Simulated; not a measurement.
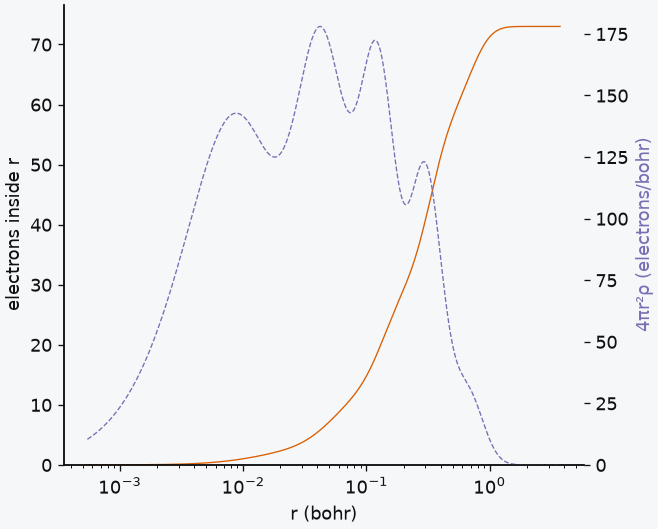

System: U¹⁹⁺ (Z = 92, 73 electrons), configuration [Xe] 4f14 5d5 (5d3/2: 4, 5d5/2: 1). All numbers are computed, not measured: Dirac Kohn-Sham, PBE, spin-unpolarised, spherical densities, point nucleus (the in-house radial solver).

The plot shows the number of electrons inside radius r (solid) and the radial density 4πr²ρ (dashed).

### Describe it and give its main numbers.

The count levels off at 73 electrons. Half of them lie within 0.266 bohr, 90 % within 0.715 bohr and 99 % within 1.14 bohr. The radial density has minima at 0.0180, 0.0743 and 0.210 bohr, where the count stands at 2.1, 10.9 and 30.3; these part the shells that the density resolves.

Time and hardware: the run behind this took 0.17 s (wall time) on one thread (processor not recorded).
